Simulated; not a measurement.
# Is the response still linear at 0.35 V/Å? 2H-MoTe2 3 layers, 2H (AA')

The dipole of a slab grows in proportion to a weak field along its normal. Does the weak-field slope carry to a strong field?

**Method.** Plane waves with PAW datasets (the program's set soft_2), PBE-D4; atoms held at their relaxed places, 18 Å of vacuum, dipole correction, cell area 10.62 Å², 18×18 k-points, smearing 0.02585 eV. Without field the slab has a gap of 0.74 eV.

| run | field (V/Å) | dipole (e·Å) |
| --- | --- | --- |
| run 1 | −0.10 | −0.11130 |
| run 2 | 0.00 | 0.00000 |
| run 3 | 0.10 | 0.11130 |
| run 4 | 0.35 | ? |

**Question.** What value belongs in the row marked “?”, and how far can the other rows tell?

A least-squares line through the 3 rows shown has slope 1.113000 and intercept 0.000000; no row lies more than 0.00001 e·Å off it. A perfect conductor with that slope would be 180.95 × 1.11300 / 10.62 = 18.96 Å thick. At 0.35 it gives 1.113000 × 0.35 + 0.000000 = 0.38955 e·Å, beyond the rows fitted. Rounding and scatter of the rows alone allow about ±0.00002 e·Å there.

The run itself gives 0.38975 e·Å: a miss of +0.00020 e·Å. That is under 1 % of the induced dipole, so the response is still linear.

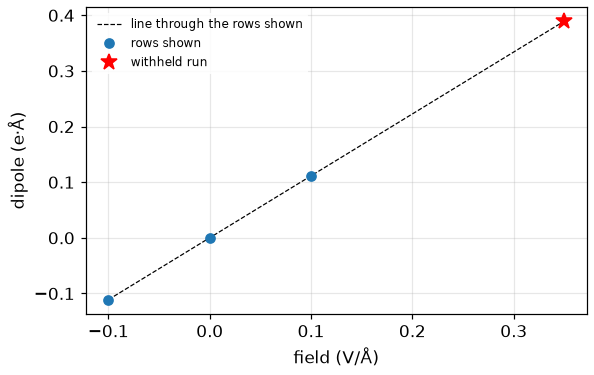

The fit and the withheld run.

Caveats: Ions are held, so this is the electronic response. Of the series that stay linear within 1 %, this collection keeps about one in seven, and it keeps all that bend. Spin-orbit coupling is left out, which changes the bands of elements this heavy.

Wall times in the study that this comes from, which may hold more runs than are used here (Te2Mo, 9 atoms, cutoff 420 eV), all on 8 threads of Arm Neoverse V1, shared host:

| run | level | k-mesh | runs | wall time |
| --- | --- | --- | --- | --- |
| cell relaxation | PBE-D4 | 12×12×1 | 1 | 2.8 min |
| SCF, bands and DOS | PBE-D4 | 18×18×1 | 2 | 50 to 55 s each |
| SCF and bands | PBE-D4 | 18×18×1 | 4 | 45 to 46 s each |
| relaxation of atoms | PBE-D4 | 12×12×1 | 2 | 32 to 33 s each |
| SCF and bands | PBE, spin-orbit | 12×12×1 | 2 | 4 to 5.3 min each |
